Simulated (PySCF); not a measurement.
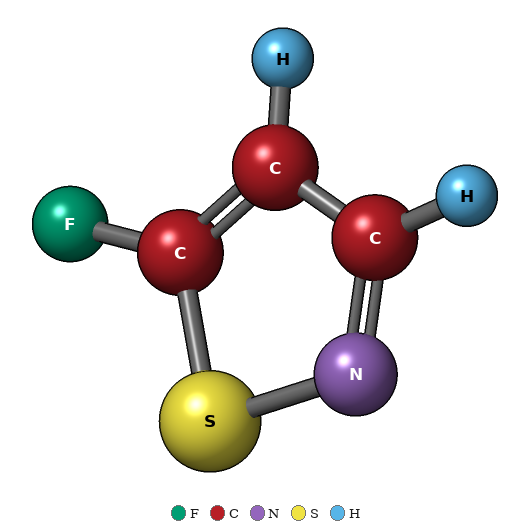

Geometry: a distorted geometry made from a computed GFN2-xTB structure, not a minimum. Method: ωB97X-D/def2-SVPD, gas phase (PySCF 2.14.0). Excitations: vertical, linear response.

Question: Estimate the lowest vertical singlet excitation.

Answer: 5.32 eV.

Question: What is the brightest of the 5 lowest singlets?

Answer: 6.01 eV.

Question: Give the HOMO energy (Kohn–Sham orbital) at this level.

Answer: −9.67 eV.

Question: Estimate the mean static polarisability.

Answer: 57.1 bohr³.

Timing: the TDDFT wB97X-D/def2-SVPD run behind this (8 atoms in its input) took 11 s (wall time) on one thread (processor not recorded).
